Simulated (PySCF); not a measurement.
**Geometry relaxation of SiHCl (charge +1)**

SiHCl, charge +1, multiplicity 2, SMILES [SiH]=[Cl+], computed with PBE0-D3(BJ)/def2-SVP geometry optimisation, gas phase (PySCF 2.14.0).

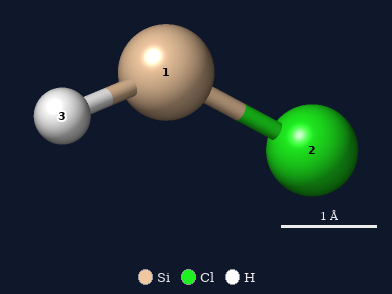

**Figure 1.** The starting structure (ball-and-stick view, seen at a tilt; atoms are numbered from 1 in the order of the input). Bond lengths as drawn: Cl–Si 1.93 Å and H–Si 1.47 Å.

Input file
```
{"job": {"xc": "PBE0", "basis": "def2-SVP", "d3": "d3bj", "grid": 1, "kind": "geom"}, "charge": 1, "multiplicity": 2}
Si     0.066363    -0.046696     0.164451
Cl     1.967339     0.152786    -0.101148
H     -0.800933    -0.403589     1.290000
```

The first line tells a small driver script what to run in PySCF; the rest is the geometry in Å.

Run on 1 CPU thread, shared host.

Run as:
```bash
OMP_NUM_THREADS=1 python <driver script> task.json out
```

Output
```
step   0  E = -749.42665888  max force = 0.027518
step   1  E = -749.43387486  max force = 0.008173
step   2  E = -749.43471221  max force = 0.001563
step   3  E = -749.43471783  max force = 0.000086
optimisation converged
```

Trajectory as extended XYZ (Å, eV, eV/Å), 4 frames, from step=0 to step=3
```
3
Properties=species:S:1:pos:R:3:forces:R:3 step=0 energy=-20392.93811
Si    0.0664   -0.0467    0.1645   -1.2847   0.2853  -1.4150
Cl    1.9673    0.1528   -0.1012    1.2083  -0.0093   0.3590
H    -0.8009   -0.4036    1.2900    0.0764  -0.2759   1.0560
3
Properties=species:S:1:pos:R:3:forces:R:3 step=1 energy=-20393.13446
Si   -0.0019   -0.0254    0.0660   -0.2557   0.0931  -0.4203
Cl    1.9559    0.1369   -0.0410    0.1146  -0.0372   0.1709
H    -0.7213   -0.4091    1.3283    0.1411  -0.0559   0.2494
3
Properties=species:S:1:pos:R:3:forces:R:3 step=2 energy=-20393.15725
Si   -0.0389   -0.0163    0.0190   -0.0651  -0.0036  -0.0052
Cl    1.9260    0.1238   -0.0107    0.0804   0.0084  -0.0090
H    -0.6545   -0.4067    1.3440   -0.0153  -0.0048   0.0142
3
Properties=species:S:1:pos:R:3:forces:R:3 step=3 energy=-20393.15740
Si   -0.0391   -0.0168    0.0205    0.0002   0.0004  -0.0032
Cl    1.9287    0.1255   -0.0134    0.0004   0.0008  -0.0013
H    -0.6570   -0.4076    1.3455   -0.0006  -0.0012   0.0044
```

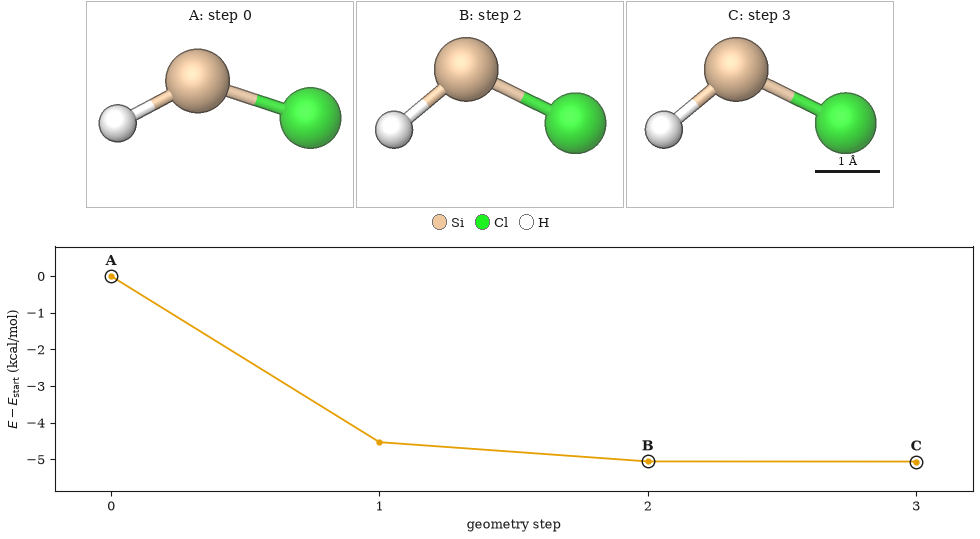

**Figure 2.** Frames of the relaxation (ball-and-stick view, seen at a tilt) above the curves, on which the letters mark them (steps are counted from 0).

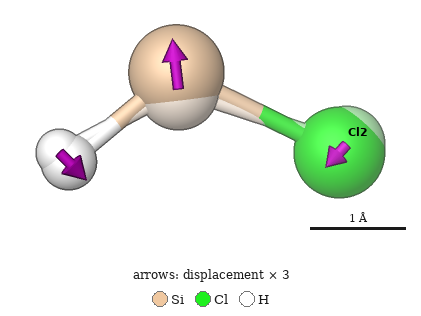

**Figure 3.** Start (faint) and end (solid) with the displacements as pink arrows, magnified 3 times (ball-and-stick view, seen at a tilt). The two geometries are laid on each other by the best rigid fit. After 3 geometry steps the energy has fallen by 5.06 kcal/mol. Largest force component: 1.4 eV/Å at the start, 0.0044 eV/Å at the end. The atom that moves furthest after the best rigid fit is Si1 (0.18 Å). Largest moves by element: Si 0.18 Å, H 0.14 Å, Cl 0.11 Å. Among the contacts that change: Si1–H3 1.465 → 1.513 Å, Si1–Cl2 1.930 → 1.973 Å. Among the angles that change: Cl2–Si1–H3 135.6° → 116.2°. (Atoms are counted from 1 in the order of the input.)

Summary

- outcome: converged
- total energy: −749.434718 hartree
- ⟨S²⟩: 0.755
- point group: Cs
- wall time: 2.5 s
- peak memory: 0.4 GiB

Hardware used: one thread of Intel Xeon at 2.8 GHz. The machine was shared with other jobs.
